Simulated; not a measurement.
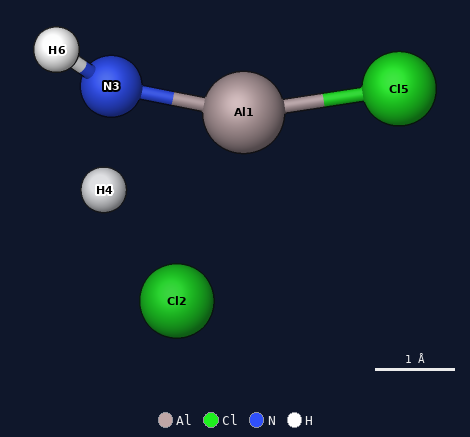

Figure 1. The input geometry (ball-and-stick view, seen at a tilt; atoms are numbered from 1 in the order of the input). Sticks mark near contacts. Bond lengths as drawn: Al–Cl 2.01 Å, Al–N 1.73 Å and H–N 1.01 Å.

# Geometry relaxation of AlNH₂Cl₂

System: AlNH₂Cl₂.
Method: RKS PBE0-D4/def2-SVP.

The input holds or restrains some coordinates. It belongs to a series of runs on one base structure; here: pulled along the bonds that form and break, towards end A. Figures and captions count atoms from 1; the log counts them from 0 in places.

### Input
```yaml
crystal:
  periodic: [false, false, false]
  atoms:
    - { symbol: Al, position_ang: [0.3337, 0.7687, 0.1638] }
    - { symbol: Cl, position_ang: [1.3863, -1.3247, -0.9658] }
    - { symbol: "N", position_ang: [-1.0997, -0.1934, 0.104] }
    - { symbol: H, position_ang: [-0.2513, -1.1166, -0.3555] }
    - { symbol: Cl, position_ang: [1.5327, 2.3618, 0.4231] }
    - { symbol: H, position_ang: [-1.9017, -0.4958, 0.6303] }
basis:
  gaussian: { orbitals: def2-SVP }
hamiltonian:
  xc: pbe0
  dispersion: d4
relax:
  f_tol: 0.15
  max_steps: 25
  restrain:
    - { distance: [3, 1], at: 2.63, k: 30.0 }
    - { distance: [0, 1], at: 2.23, k: 30.0 }
    - { distance: [3, 2], at: 1.02, k: 30.0 }
```

Run as:
```bash
dft run input.yaml --threads 2 --pin off --max-ram 3072MiB --backend cpu --events-out ev --progress --plain --runs-dir out
```

### The program's output
```
The last accepted step is kept in [file] (removed where the run ends without a failure and the disk answers)
Engine: dft, aarch64-unknown-linux-gnu
Functional definition: PBE0
  parameter a = 0.25
  parameter kappa = 0.804
  parameter beta = 0.06672455060314922
  exchange = (1 - a)*pbe_x(kappa = kappa, mu = beta*pi^2/3) + a*exact_x
  correlation = pbe_c(beta = beta)
781 factors; integrals over basis functions are off by at most 3.5e-4 eV
mean field evaluation 1: about -33135.3301 eV, gradient 5.8e1 eV
mean field evaluation 2: about -33100.5317 eV, gradient 1.2e2 eV
mean field evaluation 4: about -33142.5915 eV, gradient 6.8e0 eV
mean field evaluation 8: about -33142.7269 eV, gradient 3.4e-1 eV
mean field evaluation 16: about -33142.7273 eV, gradient 5.2e-5 eV
mean field -33142.72725168 eV, -1217.9727615519 hartree, gradient 5.2e-5 eV, S^2 0.000000; 0 other end points of the search recorded, 0 dependent functions left out
the calculation of the forces begins
reference -33142.72727649 eV, -1217.9727624637 hartree; 28, 28 occupied and 50, 50 virtual orbitals, 781 factors
relax step   1: F+E_penalty+E_count = -33142.84891878 eV  Δ(F+E_penalty+E_count) = +0.000e0 eV  max|allowed force component| = 2.768e0 eV/Å  E_restraint = 14.91304096 eV  max|allowed force component, restraints' pulls added| = 3.303e1 eV/Å  Δτ_max = 0.0000 Å  (27 SCF iters, accepted)
  distance H 3 - Cl 1 = 1.7600 Å
  distance Al 0 - Cl 1 = 2.6012 Å
  distance H 3 - N 2 = 1.3354 Å
these checks for a lower state are left out or cut short: starts, cluster_reference, orbital_swaps, neighbouring_geometries, increment
781 factors; integrals over basis functions are off by at most 4.3e-4 eV
mean field -33143.83929437 eV, -1218.0136283669 hartree, gradient 1.1e-5 eV, S^2 0.000000; 0 other end points of the search recorded, 0 dependent functions left out
the calculation of the forces begins
reference -33143.83931900 eV, -1218.0136292720 hartree; 28, 28 occupied and 50, 50 virtual orbitals, 781 factors
relax step   2: F+E_penalty+E_count = -33143.95854684 eV  Δ(F+E_penalty+E_count) = -1.110e0 eV  max|allowed force component| = 2.604e0 eV/Å  E_restraint = 6.20600265 eV  max|allowed force component, restraints' pulls added| = 2.075e1 eV/Å  Δτ_max = 0.1949 Å  (30 SCF iters, accepted)
  distance H 3 - Cl 1 = 2.0612 Å
  distance Al 0 - Cl 1 = 2.5032 Å
  distance H 3 - N 2 = 1.1447 Å
these checks for a lower state are left out or cut short: starts, cluster_reference, orbital_swaps, neighbouring_geometries, increment
781 factors; integrals over basis functions are off by at most 5.6e-4 eV
mean field -33144.60466438 eV, -1218.0417551962 hartree, gradient 1.2e-5 eV, S^2 0.000000; 0 other end points of the search recorded, 0 dependent functions left out
the calculation of the forces begins
reference -33144.60468922 eV, -1218.0417561087 hartree; 28, 28 occupied and 50, 50 virtual orbitals, 781 factors
relax step   3: F+E_penalty+E_count = -33144.72457961 eV  Δ(F+E_penalty+E_count) = -7.660e-1 eV  max|allowed force component| = 1.822e0 eV/Å  E_restraint = 1.41047946 eV  max|allowed force component, restraints' pulls added| = 7.646e0 eV/Å  Δτ_max = 0.1949 Å  (28 SCF iters, accepted)
  distance H 3 - Cl 1 = 2.3564 Å
  distance Al 0 - Cl 1 = 2.3663 Å
  distance H 3 - N 2 = 0.9962 Å
these checks for a lower state are left out or cut short: starts, cluster_reference, orbital_swaps, neighbouring_geometries, increment
781 factors; integrals over basis functions are off by at most 6.2e-4 eV
mean field evaluation 32: about -33144.8930 eV, gradient 1.1e1 eV
mean field -33145.21055362 eV, -1218.0640212150 hartree, gradient 2.5e-5 eV, S^2 0.000000; 0 other end points of the search recorded, 0 dependent functions left out
the calculation of the forces begins
reference -33145.21057841 eV, -1218.0640221261 hartree; 28, 28 occupied and 50, 50 virtual orbitals, 781 factors
relax step   4: F+E_penalty+E_count = -33145.33274176 eV  Δ(F+E_penalty+E_count) = -6.082e-1 eV  max|allowed force component| = 9.607e-1 eV/Å  E_restraint = 0.02338422 eV  max|allowed force component, restraints' pulls added| = 1.500e0 eV/Å  Δτ_max = 0.1970 Å  (28 SCF iters, accepted)
  distance H 3 - Cl 1 = 2.6408 Å
  distance Al 0 - Cl 1 = 2.1997 Å
  distance H 3 - N 2 = 1.0428 Å
these checks for a lower state are left out or cut short: starts, cluster_reference, orbital_swaps, neighbouring_geometries, increment
781 factors; integrals over basis functions are off by at most 6.8e-4 eV
mean field -33145.33195596 eV, -1218.0684826685 hartree, gradient 2.6e-5 eV, S^2 0.000000; 0 other end points of the search recorded, 0 dependent functions left out
the calculation of the forces begins
reference -33145.33198085 eV, -1218.0684835835 hartree; 28, 28 occupied and 50, 50 virtual orbitals, 781 factors
relax step   5: F+E_penalty+E_count = -33145.45525775 eV  Δ(F+E_penalty+E_count) = -1.225e-1 eV  max|allowed force component| = 1.027e0 eV/Å  E_restraint = 0.04124365 eV  max|allowed force component, restraints' pulls added| = 6.943e-1 eV/Å  Δτ_max = 0.1098 Å  (27 SCF iters, accepted)
  distance H 3 - Cl 1 = 2.6512 Å
  distance Al 0 - Cl 1 = 2.1829 Å
  distance H 3 - N 2 = 1.0291 Å
these checks for a lower state are left out or cut short: starts, cluster_reference, orbital_swaps, neighbouring_geometries, increment
781 factors; integrals over basis functions are off by at most 7.4e-4 eV
mean field -33145.32258960 eV, -1218.0681384612 hartree, gradient 8.7e-6 eV, S^2 0.000000; 0 other end points of the search recorded, 0 dependent functions left out
the calculation of the forces begins
reference -33145.32261439 eV, -1218.0681393722 hartree; 28, 28 occupied and 50, 50 virtual orbitals, 781 factors
relax step   6: F+E_penalty+E_count = -33145.44676709 eV  Δ(F+E_penalty+E_count) = +8.491e-3 eV  max|allowed force component| = 1.322e0 eV/Å  E_restraint = 0.03520614 eV  max|allowed force component, restraints' pulls added| = 3.702e-1 eV/Å  Δτ_max = 0.1385 Å  (27 SCF iters, rejected (line search))
  distance H 3 - Cl 1 = 2.6498 Å
  distance Al 0 - Cl 1 = 2.1858 Å
  distance H 3 - N 2 = 1.0200 Å
these checks for a lower state are left out or cut short: starts, cluster_reference, orbital_swaps, neighbouring_geometries, increment
781 factors; integrals over basis functions are off by at most 6.9e-4 eV
mean field -33145.35873572 eV, -1218.0694668065 hartree, gradient 1.9e-5 eV, S^2 0.000000; 0 other end points of the search recorded, 0 dependent functions left out
the calculation of the forces begins
reference -33145.35876062 eV, -1218.0694677217 hartree; 28, 28 occupied and 50, 50 virtual orbitals, 781 factors
relax step   7: F+E_penalty+E_count = -33145.48222391 eV  Δ(F+E_penalty+E_count) = -2.697e-2 eV  max|allowed force component| = 9.589e-1 eV/Å  E_restraint = 0.03481018 eV  max|allowed force component, restraints' pulls added| = 3.469e-1 eV/Å  Δτ_max = 0.0674 Å  (28 SCF iters, accepted)
  distance H 3 - Cl 1 = 2.6476 Å
  distance Al 0 - Cl 1 = 2.1852 Å
  distance H 3 - N 2 = 1.0224 Å
these checks for a lower state are left out or cut short: starts, cluster_reference, orbital_swaps, neighbouring_geometries, increment
781 factors; integrals over basis functions are off by at most 6.9e-4 eV
mean field evaluation 64: about -33145.3674 eV, gradient 1.5e-4 eV
mean field -33145.36744483 eV, -1218.0697868606 hartree, gradient 6.3e-6 eV, S^2 0.000000; 0 other end points of the search recorded, 0 dependent functions left out
the calculation of the forces begins
reference -33145.36746978 eV, -1218.0697877774 hartree; 28, 28 occupied and 50, 50 virtual orbitals, 781 factors
relax step   8: F+E_penalty+E_count = -33145.49101549 eV  Δ(F+E_penalty+E_count) = -8.792e-3 eV  max|allowed force component| = 9.847e-1 eV/Å  E_restraint = 0.03572672 eV  max|allowed force component, restraints' pulls added| = 2.175e-2 eV/Å  Δτ_max = 0.0493 Å  (27 SCF iters, accepted)
  distance H 3 - Cl 1 = 2.6504 Å
  distance Al 0 - Cl 1 = 2.1857 Å
  distance H 3 - N 2 = 1.0206 Å
```

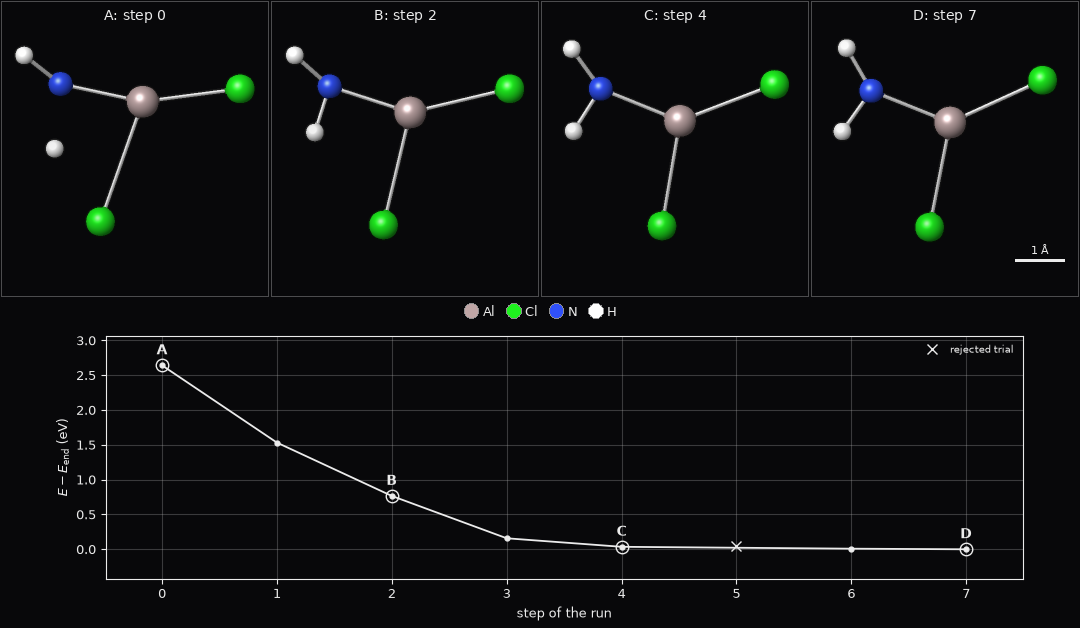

Figure 2. Frames of the restrained relaxation (ball-and-stick view, seen on its broad side) above the curves, on which the letters mark them (the first geometry is step 0 here and step 1 in the log).

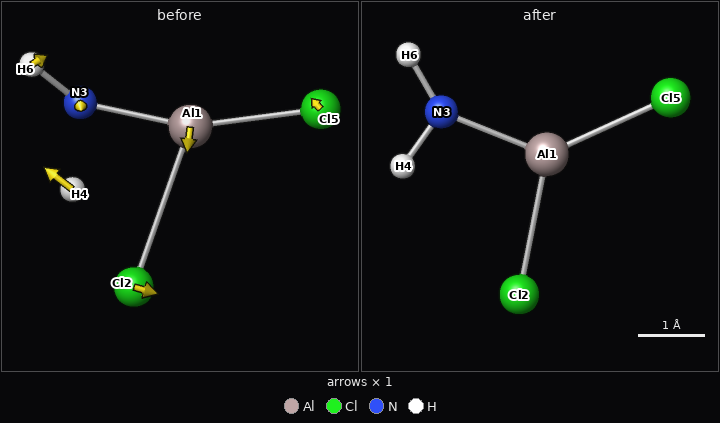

Figure 3. Before (left) and after (right) the restrained relaxation, at one scale (ball-and-stick view, seen on its broad side). The yellow arrows give the displacements, at true length. After 7 geometry steps the energy has fallen by 2.642 eV. Largest force component: 2.8 eV/Å at the start, 0.98 eV/Å at the end. The line search rejected the trial step at point 5 (counted from 0) and went back. The atom that moves furthest after the best rigid fit is H4 (0.58 Å). Largest moves by element: H 0.58 Å, Al 0.43 Å, Cl 0.41 Å, N 0.22 Å. Distances before and after: Al1–Cl2 2.601 → 2.186 Å, N3–H4 1.335 → 1.021 Å, Al1–Cl5 2.011 → 2.079 Å, Al1–N3 1.727 → 1.738 Å. New bonds form: N3–H4 (1.34 → 1.02 Å). Among the angles that change: N3–Al1–Cl5 160.2° → 133.5°, Cl2–Al1–N3 82.7° → 100.8°, Cl2–Al1–Cl5 116.9° → 125.7°. (Atoms are counted from 1 in the order of the input.)

```
781 factors; integrals over basis functions are off by at most 6.9e-4 eV
mean field -33145.36744483 eV, -1218.0697868606 hartree, gradient 6.3e-6 eV, S^2 0.000000; 1 other end points of the search recorded, 0 dependent functions left out
the calculation of the forces begins
reference -33145.36746978 eV, -1218.0697877774 hartree; 28, 28 occupied and 50, 50 virtual orbitals, 781 factors
Total energy: -33145.49104044 eV, -1218.0743289153 hartree
Atom 0 at     0.586802     0.470982    -0.017623 Å, force     0.672872    -0.935924    -0.606952 eV/Å
Atom 1 at     1.711513    -1.096988    -1.044101 Å, force    -0.101649     0.984718     0.429700 eV/Å
Atom 2 at    -0.946753    -0.316903     0.197818 Å, force     0.013019    -0.006213    -0.000007 eV/Å
Atom 3 at    -0.803922    -1.236626    -0.220849 Å, force    -0.586695    -0.040923     0.187983 eV/Å
Atom 4 at     1.316460     2.349968     0.493543 Å, force    -0.006871    -0.014446    -0.006166 eV/Å
Atom 5 at    -1.864100    -0.170432     0.591112 Å, force     0.009324     0.012789    -0.004559 eV/Å
Dipole moment:    -0.468087     0.013140     0.171824 e Å
```

### Trajectory as extended XYZ (Å, eV, eV/Å), 8 frames, from step=1 to step=8
```
6
Properties=species:S:1:pos:R:3:forces:R:3 step=1 energy=-33142.84892
Al    0.3337    0.7687    0.1638   -0.2265  -2.7683  -1.0772
Cl    1.3863   -1.3247   -0.9658   -0.1179   1.5147   0.6353
N    -1.0997   -0.1934    0.1040    2.7419  -1.6841  -0.9905
H    -0.2513   -1.1166   -0.3555   -2.7366   1.8992   1.1259
Cl    1.5327    2.3618    0.4231    0.6068   1.0184   0.1974
H    -1.9017   -0.4958    0.6303   -0.2676   0.0202   0.1091
6
Properties=species:S:1:pos:R:3:forces:R:3 step=2 energy=-33143.95855
Al    0.3757    0.6860    0.1191    1.6264  -1.7174  -1.2397
Cl    1.5033   -1.2603   -0.9792   -0.4091   1.8923   0.8674
N    -1.0833   -0.2192    0.0952    1.4058  -2.0125  -0.5489
H    -0.4299   -1.0775   -0.2881   -2.6041   1.5052   0.9639
Cl    1.5347    2.3636    0.4231   -0.1167   0.2050   0.1138
H    -1.9005   -0.4926    0.6298    0.0976   0.1274  -0.1564
6
Properties=species:S:1:pos:R:3:forces:R:3 step=3 energy=-33144.72458
Al    0.4465    0.6010    0.0622    1.6123  -1.3628  -1.0843
Cl    1.6156   -1.1725   -0.9806   -0.6788   1.8225   0.9046
N    -1.0757   -0.2404    0.0966   -0.2194   1.0467   0.6602
H    -0.6154   -1.0611   -0.2306   -0.2037  -1.6762  -0.5652
Cl    1.5263    2.3574    0.4235   -0.4018  -0.2279   0.0289
H    -1.8974   -0.4844    0.6287   -0.1086   0.3978   0.0559
6
Properties=species:S:1:pos:R:3:forces:R:3 step=4 energy=-33145.33274
Al    0.5284    0.5036    0.0005    0.4771  -0.9306  -0.4782
Cl    1.7574   -1.0388   -0.9738   -0.5140   0.9607   0.4860
N    -1.0663   -0.2431    0.1362    0.8124  -0.8933  -0.2624
H    -0.7799   -1.1672   -0.2529   -0.7305   0.4911   0.2833
Cl    1.4818    2.3178    0.4205   -0.3023  -0.1230   0.0370
H    -1.9215   -0.3723    0.6693    0.2574   0.4951  -0.0657
6
Properties=species:S:1:pos:R:3:forces:R:3 step=5 energy=-33145.45526
Al    0.5617    0.4895   -0.0075    0.4441  -1.0270  -0.5919
Cl    1.7326   -1.0538   -1.0135   -0.2343   0.8899   0.4267
N    -1.0040   -0.2766    0.1511   -0.0651  -0.4450   0.1352
H    -0.7905   -1.2142   -0.2154   -0.5565   0.1959   0.1697
Cl    1.4065    2.3270    0.4575   -0.0806   0.0953   0.0644
H    -1.9062   -0.2719    0.6278    0.4925   0.2908  -0.2041
6
Properties=species:S:1:pos:R:3:forces:R:3 step=6 energy=-33145.44677 accepted=F
Al    0.5410    0.5279   -0.1389    0.6912  -1.3223  -0.1778
Cl    1.7051   -1.0867   -1.0419   -0.1255   1.0343   0.2317
N    -0.9483   -0.3169    0.1884    0.2997   0.0777  -0.1845
H    -0.7758   -1.2707   -0.1293   -0.5298  -0.0105   0.1259
Cl    1.3424    2.3115    0.5564   -0.0374   0.1470  -0.1238
H    -1.8644   -0.1650    0.5653   -0.2980   0.0739   0.1285
6
Properties=species:S:1:pos:R:3:forces:R:3 step=7 energy=-33145.48222
Al    0.5672    0.4869   -0.0245    0.7036  -0.9589  -0.5474
Cl    1.7197   -1.0768   -1.0254   -0.1600   0.9559   0.3967
N    -0.9660   -0.3091    0.1848   -0.2489  -0.0470   0.1150
H    -0.7990   -1.2313   -0.2237   -0.5603  -0.0029   0.1895
Cl    1.3634    2.3414    0.4813   -0.0812  -0.0089  -0.0004
H    -1.8853   -0.2111    0.6075    0.3469   0.0620  -0.1534
6
Properties=species:S:1:pos:R:3:forces:R:3 step=8 energy=-33145.49101
Al    0.5868    0.4710   -0.0176    0.6729  -0.9359  -0.6070
Cl    1.7115   -1.0970   -1.0441   -0.1016   0.9847   0.4297
N    -0.9468   -0.3169    0.1978    0.0130  -0.0062   0.0000
H    -0.8039   -1.2366   -0.2208   -0.5867  -0.0409   0.1880
Cl    1.3165    2.3500    0.4935   -0.0069  -0.0144  -0.0062
H    -1.8641   -0.1704    0.5911    0.0093   0.0128  -0.0046
```

### Results in brief

| quantity | value |
| --- | --- |
| outcome | converged under the restraints of the input |
| total energy | −33145.4910 eV |
| mean-field energy | −33145.3675 eV |
| largest force (length of the vector) at the end, held atoms and coordinates included | 1.303 eV/Å |
| hardware | 2 threads of Arm Neoverse V2, 24 GiB of memory available, shared host |
| wall time | 11 s (CPU time 21 s) |
| peak memory | 0.15 GiB |
